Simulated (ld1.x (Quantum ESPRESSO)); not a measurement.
# Lithium: generating and testing a PAW potential

Aim: build the potential from the settings below, then test how well it stands in for the atom: other configurations, scattering, ghost states and the plane-wave cutoff that it needs.

The numbers are computed with ld1.x (Quantum ESPRESSO) 7.5 (LDA (PW92), scalar-relativistic, spin-unpolarised reference atom).

## 1. The atom and the settings

The settings as typed:

```
element                 : lithium (Li, Z = 3)
type                    : PAW
frozen core             : none
valence charge          : 3
reference configuration : 1s2 2s1 2p0
partial waves           : 1s (bound): rcut 0.90, rcutus 1.05 bohr; 2s (bound): rcut 0.90, rcutus 1.05 bohr; 2p (bound, empty): rcut 3.35, rcutus 4.20 bohr; 2p channel at 3.3 Ry: rcut 3.35, rcutus 4.20 bohr; 3d channel at 0.2 Ry: rcut 3.45, rcutus 4.60 bohr; 3d channel at 0.8 Ry: rcut 3.45, rcutus 4.60 bohr
local potential         : all-electron potential smoothed inside 1.30 bohr (lloc = -1)
core correction         : not asked for
augmentation charge     : PSQ, inside the norm-conserving radii
```

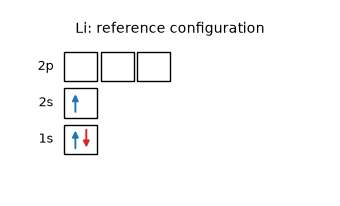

The outer shells as boxes. The arrows follow Hund's rule for the drawing; the calculation itself is spin-unpolarised.

The nodes and maxima of the atom's own shells, from an earlier all-electron run, set the scale for the radii.

All-electron outer shells of the reference configuration (LDA (PW92), scalar-relativistic, ld1.x):

| shell | level (eV) | outermost node (bohr) | outermost maximum (bohr) |
| --- | --- | --- | --- |
| 1s | -51.11 | – | 0.36 |
| 2s | -2.87 | 0.84 | 3.12 |
| 2p | -1.13 | – | 3.91 |

## 2. Generation

The input, Li.in:

```
 &input
   title='Li', zed=3., rel=1, dft='PW', iswitch=3,
   config='[He] 2s1 2p0 3d-2',
   nld=3, rlderiv=5.00, eminld=-6.0, emaxld=5.0, deld=0.02
 /
 &inputp
   pseudotype=3, lpaw=.true., tm=.true., lloc=-1, rcloc=1.30,
   nlcc=.false.,
   which_augfun='PSQ', rmatch_augfun_nc=.true.,
   file_pseudopw='Li.UPF', file_wfcaegen='ae.wfc', file_wfcncgen='nc.wfc', file_beta='beta', file_chi='chi', file_wfcusgen='us.wfc'
 /
6
1S  1  0   2.00   0.00  0.90  1.05  0.0
2S  2  0   1.00   0.00  0.90  1.05  0.0
2P  2  1   0.00   0.00  3.35  4.20  0.0
2P  2  1   0.00   3.30  3.35  4.20  0.0
3D  3  2  -2.00   0.20  3.45  4.60  0.0
3D  3  2  -2.00   0.80  3.45  4.60  0.0
 &test
   configts(1)='1s2 2s1 2p0'
 /
```

Command:

```console
$ ld1.x < Li.in > Li.out
```

The output, Li.out (without the banner and most projector matrices):

```text
     Program LD1 v.7.5
     --------------------------- All-electron run ----------------------------

     Li
     scalar relativistic calculation

     atomic number is  3.00
     dft =PW   lsd =0 sic =0 latt =0  beta=0.20 tr2=1.0E-14
     Exchange-correlation= PW
                           (   1   4   0   0   0   0   0)
     mesh =1017 r(mesh) =  99.62247 a.u. xmin = -7.00 dx = 0.01250
     1 Ry =  13.60569312 eV, c = 137.03599908

     n l     nl                  e(Ry)          e(Ha)          e(eV)
     1 0     1S 1( 2.00)        -3.7567        -1.8784       -51.1131
     2 0     2S 1( 1.00)        -0.2112        -0.1056        -2.8737
     2 1     2P 1( 0.00)        -0.0828        -0.0414        -1.1264

     final scf error:  4.5E-15 reached in  14 iterations

     Etot =     -14.670761 Ry,      -7.335380 Ha,    -199.605871 eV

     Ekin =      14.478460 Ry,       7.239230 Ha,     196.989483 eV
     Encl =     -33.827576 Ry,     -16.913788 Ha,    -460.247624 eV
     Eh   =       7.982305 Ry,       3.991153 Ha,     108.604799 eV
     Exc  =      -3.303950 Ry,      -1.651975 Ha,     -44.952529 eV

     normalization and overlap integrals

     s(1S/1S) =  1.000000  <r> =   0.5887  <r2> =    0.4763  r(max) =   0.3638
     s(2S/2S) =  1.000000  <r> =   3.9332  <r2> =   18.4634  r(max) =   3.1233
     s(2P/2P) =  1.000000  <r> =   5.0143  <r2> =   31.0248  r(max) =   3.9114

     ------------------------ End of All-electron run ------------------------

     --------------------- Generating PAW atomic setup --------------------

      Generating local potential from pseudized AE potential:
      Matching radius rcloc =   1.3000

      Local pseudo, rcloc= 1.286 Estimated cut-off energy=    14.22 Ry

      Computing core charge for PAW:
      Integrated core pseudo-charge :   0.00
      Wfc-us  1S rcutus= 1.053  Estimated cut-off energy=    45.38 Ry
      Wfc-us  2S rcutus= 1.053  Estimated cut-off energy=    95.29 Ry
      Wfc-us  2P rcutus= 4.164  Estimated cut-off energy=     4.35 Ry
      Wfc-us  2P rcutus= 4.164  Estimated cut-off energy=     9.42 Ry
      Wfc-us  3D rcutus= 4.602  Estimated cut-off energy=     5.06 Ry
      Wfc-us  3D rcutus= 4.602  Estimated cut-off energy=     6.51 Ry

     Required augmentation: PSQ   radius:    4.600000

     Q pseudized with Bessel functions
     Expected ecutrho=     424.1466 due to l1=  0   l2=  2

     Estimated PAW energy =  -14.670761 Ryd

     The PAW screened D coefficients
    -3.91616    -0.63110     0.00000     0.00000     0.00000     0.00000
    -0.63110    -0.20231     0.00000     0.00000     0.00000     0.00000
     0.00000     0.00000    -0.01043     0.02325     0.00000     0.00000
     0.00000     0.00000     0.02325     0.38892     0.00000     0.00000
     0.00000     0.00000     0.00000     0.00000    -0.00073    -0.00136
     0.00000     0.00000     0.00000     0.00000    -0.00136     0.00459

     The PAW descreened D coefficients (US)
    -2.59791    -0.57802     0.00000     0.00000     0.00000     0.00000
    -0.57802    -0.23243     0.00000     0.00000     0.00000     0.00000
     0.00000     0.00000     0.05222     0.14390     0.00000     0.00000
     0.00000     0.00000     0.14390     0.16148     0.00000     0.00000
     0.00000     0.00000     0.00000     0.00000     0.00018     0.00314
     0.00000     0.00000     0.00000     0.00000     0.00314     0.07904

     ------------------- End of pseudopotential generation -------------------

     [... the all-electron block is printed once more ...]


     Computing logarithmic derivative in   4.99110
     Computing logarithmic derivative in   4.99110
     Computing the partial wave expansion
     R is outside the sphere for l=    0 j= 0.00
     R is outside the sphere for l=    0 j= 0.00
     R is outside the sphere for l=    1 j= 0.00
     R is outside the sphere for l=    1 j= 0.00
     R is outside the sphere for l=    2 j= 0.00
     R is outside the sphere for l=    2 j= 0.00

     ---------------------- Testing the pseudopotential ----------------------

     Li
     scalar relativistic calculation

     atomic number is  3.00   valence charge is  3.00
     dft = SLA  PW   NOGX NOGC   lsd =0 sic =0 latt =0  beta=0.20 tr2=1.0E-14
     mesh =1017 r(mesh) =  99.62247 xmin = -7.00 dx = 0.01250

     n l     nl             e AE (Ry)        e PS (Ry)    De AE-PS (Ry)
     1 0     1S   1( 2.00)       -3.75674       -3.75673       -0.00002
     2 0     2S   1( 1.00)       -0.21122       -0.21121       -0.00000
     2 1     2P   1( 0.00)       -0.08279       -0.08279        0.00000

     eps = 3.4E-17  iter =  4

     Etot =     -14.670761 Ry,      -7.335380 Ha,    -199.605871 eV
     Etotps =   -14.670756 Ry,      -7.335378 Ha,    -199.605798 eV

     Ekin =      14.478571 Ry,       7.239286 Ha,     196.990996 eV
     Encl =     -33.827702 Ry,     -16.913851 Ha,    -460.249337 eV
     Ehrt =       7.982339 Ry,       3.991169 Ha,     108.605250 eV
     Ecxc =      -3.303963 Ry,      -1.651982 Ha,     -44.952707 eV

     ---------------------- End of pseudopotential test ----------------------
```

It took 1.8 s on 1 thread of Intel Xeon 6975P-C, shared host. This counts the later configuration tests of the new file too.

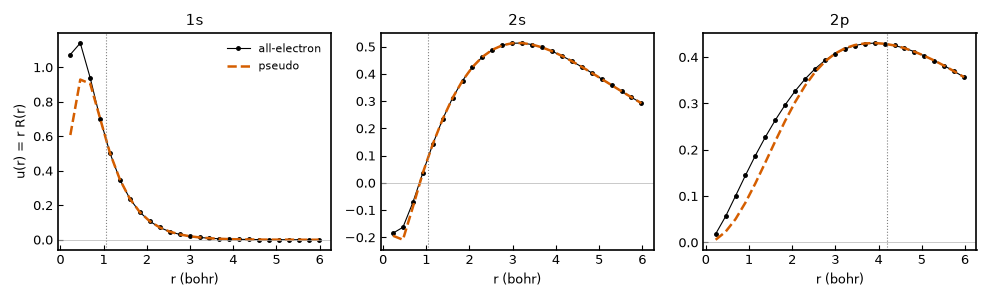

Bound waves of the atom and their pseudo partners (1s, 2s, 2p), with the matching radii dotted. The curves join 26 sampled radii.

## 3. Configuration tests

The input, Li.test.in:

```
 &input
   title='Li', zed=3., rel=1, dft='PW', iswitch=2,
   config='[He] 2s1 2p0 3d-2'
 /
 &test
   file_pseudo='Li.UPF', nconf=7,
   configts(1)='1s2 2s1 2p0',
   configts(2)='1s2 2s0 2p0',
   configts(3)='1s2 2s0.5 2p0',
   configts(4)='1s2 2s0 2p1',
   configts(5)='1s1 2s1 2p0',
   configts(6)='1s2 2s1 2p0', lsdts(6)=1,
   configts(7)='1s2 2s0.5 2p0', lsdts(7)=1
 /
```

Command:

```console
$ ld1.x < Li.test.in > Li.test.out
```

Li.test.out, the pseudopotential blocks, each with the warnings that came before it:

```text
     ---------------------- Testing the pseudopotential ----------------------

     Li
     scalar relativistic calculation

     atomic number is  3.00   valence charge is  3.00
     dft =SLA  PW   NOGX NOGC   lsd =0 sic =0 latt =0  beta=0.20 tr2=1.0E-14
     mesh =1017 r(mesh) =  99.62247 xmin = -7.00 dx = 0.01250

     n l     nl             e AE (Ry)        e PS (Ry)    De AE-PS (Ry)
     1 0     1S   1( 2.00)       -3.75674       -3.75673       -0.00002
     2 0     2S   1( 1.00)       -0.21122       -0.21121       -0.00000
     2 1     2P   1( 0.00)       -0.08279       -0.08279        0.00000

     eps = 3.4E-17  iter =  4

     Etot =     -14.670761 Ry,      -7.335380 Ha,    -199.605871 eV
     Etotps =   -14.670756 Ry,      -7.335378 Ha,    -199.605798 eV

     Ekin =      14.478571 Ry,       7.239286 Ha,     196.990996 eV
     Encl =     -33.827702 Ry,     -16.913851 Ha,    -460.249337 eV
     Ehrt =       7.982339 Ry,       3.991169 Ha,     108.605250 eV
     Ecxc =      -3.303963 Ry,      -1.651982 Ha,     -44.952707 eV

     ---------------------- End of pseudopotential test ----------------------

     Warning: n=1, l=0 expected 0 nodes, found 1
     ---------------------- Testing the pseudopotential ----------------------

     Li
     scalar relativistic calculation

     atomic number is  3.00   valence charge is  3.00
     dft =SLA  PW   NOGX NOGC   lsd =0 sic =0 latt =0  beta=0.20 tr2=1.0E-14
     mesh =1017 r(mesh) =  99.62247 xmin = -7.00 dx = 0.01250

     n l     nl             e AE (Ry)        e PS (Ry)    De AE-PS (Ry)
     1 0     1S   1( 2.00)       -4.38025       -4.38032        0.00007
     2 0     2S   1( 0.00)       -0.47987       -0.47987       -0.00000
     2 1     2P   1( 0.00)       -0.33584       -0.33486       -0.00098

     eps = 1.3E-15  iter =  5

     Etot =     -14.285865 Ry,      -7.142933 Ha,    -194.369102 eV
     Etotps =   -14.285860 Ry,      -7.142930 Ha,    -194.369026 eV
     dEtot_ae =       0.384895 Ry
     dEtot_ps =       0.384896 Ry,   Delta E=      -0.000000 Ry

     Ekin =      14.114048 Ry,       7.057024 Ha,     192.031410 eV
     Encl =     -31.827823 Ry,     -15.913911 Ha,    -433.039592 eV
     Ehrt =       6.487971 Ry,       3.243986 Ha,      88.273344 eV
     Ecxc =      -3.060056 Ry,      -1.530028 Ha,     -41.634188 eV

     ---------------------- End of pseudopotential test ----------------------

     ---------------------- Testing the pseudopotential ----------------------

     Li
     scalar relativistic calculation

     atomic number is  3.00   valence charge is  3.00
     dft =SLA  PW   NOGX NOGC   lsd =0 sic =0 latt =0  beta=0.20 tr2=1.0E-14
     mesh =1017 r(mesh) =  99.62247 xmin = -7.00 dx = 0.01250

     n l     nl             e AE (Ry)        e PS (Ry)    De AE-PS (Ry)
     1 0     1S   1( 2.00)       -4.04200       -4.04201        0.00002
     2 0     2S   1( 0.50)       -0.39090       -0.39090       -0.00000
     2 1     2P   1( 0.00)       -0.24708       -0.24699       -0.00008

     eps = 1.6E-15  iter =  6

     Etot =     -14.520610 Ry,      -7.260305 Ha,    -197.562960 eV
     Etotps =   -14.520604 Ry,      -7.260302 Ha,    -197.562888 eV
     dEtot_ae =       0.150151 Ry
     dEtot_ps =       0.150151 Ry,   Delta E=       0.000000 Ry

     Ekin =      14.339596 Ry,       7.169798 Ha,     195.100146 eV
     Encl =     -32.922965 Ry,     -16.461482 Ha,    -447.939753 eV
     Ehrt =       7.238940 Ry,       3.619470 Ha,      98.490799 eV
     Ecxc =      -3.176176 Ry,      -1.588088 Ha,     -43.214080 eV

     ---------------------- End of pseudopotential test ----------------------

     ---------------------- Testing the pseudopotential ----------------------

     Li
     scalar relativistic calculation

     atomic number is  3.00   valence charge is  3.00
     dft =SLA  PW   NOGX NOGC   lsd =0 sic =0 latt =0  beta=0.20 tr2=1.0E-14
     mesh =1017 r(mesh) =  99.62247 xmin = -7.00 dx = 0.01250

     n l     nl             e AE (Ry)        e PS (Ry)    De AE-PS (Ry)
     1 0     1S   1( 2.00)       -3.86284       -3.86364        0.00079
     2 0     2S   1( 0.00)       -0.24563       -0.24572        0.00009
     2 1     2P   1( 1.00)       -0.11624       -0.11628        0.00003

     eps = 6.3E-15  iter = 10

     Etot =     -14.541936 Ry,      -7.270968 Ha,    -197.853116 eV
     Etotps =   -14.541922 Ry,      -7.270961 Ha,    -197.852926 eV
     dEtot_ae =       0.128825 Ry
     dEtot_ps =       0.128834 Ry,   Delta E=      -0.000009 Ry

     Ekin =      14.343518 Ry,       7.171759 Ha,     195.153498 eV
     Encl =     -33.356944 Ry,     -16.678472 Ha,    -453.844348 eV
     Ehrt =       7.716454 Ry,       3.858227 Ha,     104.987711 eV
     Ecxc =      -3.244950 Ry,      -1.622475 Ha,     -44.149787 eV

     ---------------------- End of pseudopotential test ----------------------

     ---------------------- Testing the pseudopotential ----------------------

     Li
     scalar relativistic calculation

     atomic number is  3.00   valence charge is  3.00
     dft =SLA  PW   NOGX NOGC   lsd =0 sic =0 latt =0  beta=0.20 tr2=1.0E-14
     mesh =1017 r(mesh) =  99.62247 xmin = -7.00 dx = 0.01250

     n l     nl             e AE (Ry)        e PS (Ry)    De AE-PS (Ry)
     1 0     1S   1( 1.00)       -6.22221       -6.22413        0.00192
     2 0     2S   1( 1.00)       -0.90387       -0.90396        0.00009
     2 1     2P   1( 0.00)       -0.74610       -0.75045        0.00435

     eps = 8.7E-15  iter = 13

     Etot =      -9.717759 Ry,      -4.858880 Ha,    -132.216848 eV
     Etotps =    -9.716254 Ry,      -4.858127 Ha,    -132.196373 eV
     dEtot_ae =       4.953002 Ry
     dEtot_ps =       4.954501 Ry,   Delta E=      -0.001500 Ry

     Ekin =       9.478768 Ry,       4.739384 Ha,     128.965208 eV
     Encl =     -20.589504 Ry,     -10.294752 Ha,    -280.134469 eV
     Ehrt =       3.127553 Ry,       1.563777 Ha,      42.552529 eV
     Ecxc =      -1.733072 Ry,      -0.866536 Ha,     -23.579640 eV

     ---------------------- End of pseudopotential test ----------------------

     ---------------------- Testing the pseudopotential ----------------------

     Li
     scalar relativistic calculation

     atomic number is  3.00   valence charge is  3.00
     dft =SLA  PW   NOGX NOGC   lsd =1 sic =0 latt =0  beta=0.20 tr2=1.0E-14
     mesh =1017 r(mesh) =  99.62247 xmin = -7.00 dx = 0.01250

     n l     nl             e AE (Ry)        e PS (Ry)    De AE-PS (Ry)
     1 0     1S   1( 1.00)       -3.74950       -3.74946       -0.00004
     2 0     2S   1( 1.00)       -0.23261       -0.23261       -0.00000
     2 1     2P   1( 0.00)       -0.09837       -0.09836       -0.00001
     1 0     1S   2( 1.00)       -3.73404       -3.73404       -0.00000
     2 0     2S   2( 0.00)       -0.14794       -0.14794        0.00000
     2 1     2P   2( 0.00)       -0.03623       -0.03623       -0.00000

     eps = 2.7E-16  iter =  6

     Etot =     -14.688111 Ry,      -7.344056 Ha,    -199.841933 eV
     Etotps =   -14.688105 Ry,      -7.344053 Ha,    -199.841850 eV
     dEtot_ae =      -0.017350 Ry
     dEtot_ps =      -0.017350 Ry,   Delta E=      -0.000001 Ry

     Ekin =      14.503661 Ry,       7.251831 Ha,     197.332364 eV
     Encl =     -33.881605 Ry,     -16.940802 Ha,    -460.982718 eV
     Ehrt =       8.019210 Ry,       4.009605 Ha,     109.106907 eV
     Ecxc =      -3.329371 Ry,      -1.664686 Ha,     -45.298404 eV

     ---------------------- End of pseudopotential test ----------------------

     ---------------------- Testing the pseudopotential ----------------------

     Li
     scalar relativistic calculation

     atomic number is  3.00   valence charge is  3.00
     dft =SLA  PW   NOGX NOGC   lsd =1 sic =0 latt =0  beta=0.20 tr2=1.0E-14
     mesh =1017 r(mesh) =  99.62247 xmin = -7.00 dx = 0.01250

     n l     nl             e AE (Ry)        e PS (Ry)    De AE-PS (Ry)
     1 0     1S   1( 1.00)       -4.04182       -4.04182        0.00000
     2 0     2S   1( 0.50)       -0.41045       -0.41044       -0.00000
     2 1     2P   1( 0.00)       -0.26344       -0.26333       -0.00011
     1 0     1S   2( 1.00)       -4.03206       -4.03209        0.00003
     2 0     2S   2( 0.00)       -0.34553       -0.34553       -0.00000
     2 1     2P   2( 0.00)       -0.20800       -0.20792       -0.00008

     eps = 5.1E-15  iter =  6

     Etot =     -14.527409 Ry,      -7.263704 Ha,    -197.655468 eV
     Etotps =   -14.527403 Ry,      -7.263702 Ha,    -197.655391 eV
     dEtot_ae =       0.143352 Ry
     dEtot_ps =       0.143352 Ry,   Delta E=      -0.000000 Ry

     Ekin =      14.349671 Ry,       7.174835 Ha,     195.237217 eV
     Encl =     -32.941811 Ry,     -16.470906 Ha,    -448.196174 eV
     Ehrt =       7.250243 Ry,       3.625122 Ha,      98.644585 eV
     Ecxc =      -3.185506 Ry,      -1.592753 Ha,     -43.341018 eV

     ---------------------- End of pseudopotential test ----------------------
```

The tests as a table, with energies relative to 1s2 2s1 2p0. Spin-polarised rows fill open shells by Hund's rule and count from the unpolarised reference. A star marks tests that logged a warning.

```csv
valence configuration,charge,ΔE all-electron (eV),error AE − PS (meV)
1s2 2s0 2p0 *,+1,5.237,0.0
1s2 2s0.5 2p0,+0.5,2.043,0.0
1s2 2s0 2p1,0,1.753,-0.1
1s1 2s1 2p0,+1,67.389,-20
1s2 2s1 2p0 (spin-polarised),0,-0.236,0.0
1s2 2s0.5 2p0 (spin-polarised),+0.5,1.950,0.0
```

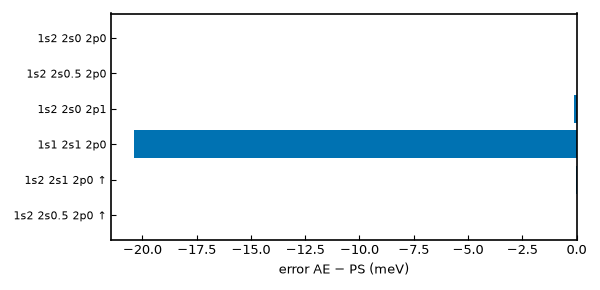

Error of the potential in each test configuration; ↑ marks spin-polarised tests.

## 4. Logarithmic derivatives

Taken from the files of the generation run. The phase is arctan(r·u′/u) with u = r·R, unwrapped, with energies in Ry. A pole is an energy at which the radial function vanishes at the test radius. The pseudo phase is shifted by a multiple of π to meet the all-electron one at the reference energy. Levels narrower than the energy grid can be missing from the poles. Left out: d, where the overlap operator is not positive , so their phases aren't trusted. The last column is the largest difference on the grid between −1 and +1 Ry.

| channel | radius (bohr) | reference (Ry) | poles AE | poles PS | window around the reference with phases within 0.05 rad (Ry) | largest difference near zero (rad) |
| --- | --- | --- | --- | --- | --- | --- |
| s | 4.99 | -0.21 | -0.02, 1.54, 4.04 | -0.02, 1.54, 4.04 | the whole range | 0.000 |
| p | 4.99 | -0.08 | 0.16, 1.46, 3.62 | 0.16, 1.46, 3.62 | below 0.6 | 0.148 |

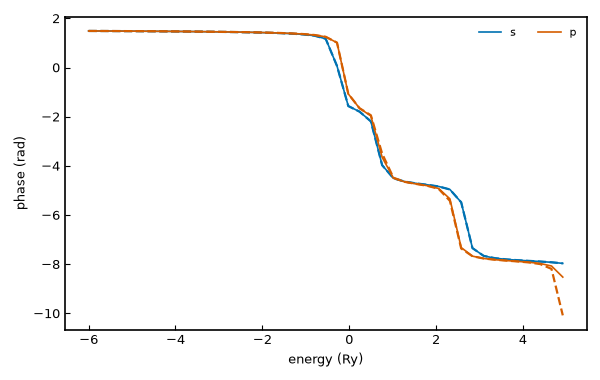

All-electron (solid) and pseudo (dashed) phases against energy.

## 5. Plane-wave convergence, by spherical Bessel functions

A separate test, outside the generator: the pseudo-atom's Hamiltonian at the reference potential is diagonalised in spherical Bessel functions j_l(qr) that vanish at 20 bohr, with q² up to the cutoff.

No cutoffs are read. The overlap operator is not positive in d (lowest eigenvalue -0.832), so the test is not defined there. The ghost test is not conclusive.

## 6. Results

| quantity | value |
| --- | --- |
| cutoffs | not determined |
| bound ghosts | not determined |
| largest test error (AE − PS), unpolarised tests | -20 meV, for 1s1 2s1 2p0 |
| largest phase difference near zero energy, channels read | 0.148 rad |
| lowest eigenvalue of the overlap (Bessel basis) | -0.832 (d) |
| density cutoff estimated by the generator | 424 Ry |

**Reading.** The overlap operator is not positive definite in d, so a plane-wave run would break down once the basis is large enough. By total energies transferability is good: the largest error is 20 meV on 67.4 eV, for 1s1 2s1 2p0. No cutoffs are read. Ghosts could not be judged. Near zero energy the largest phase difference among the channels read is 0.15 rad, in the p channel. All of this concerns the isolated atom, not yet a solid.
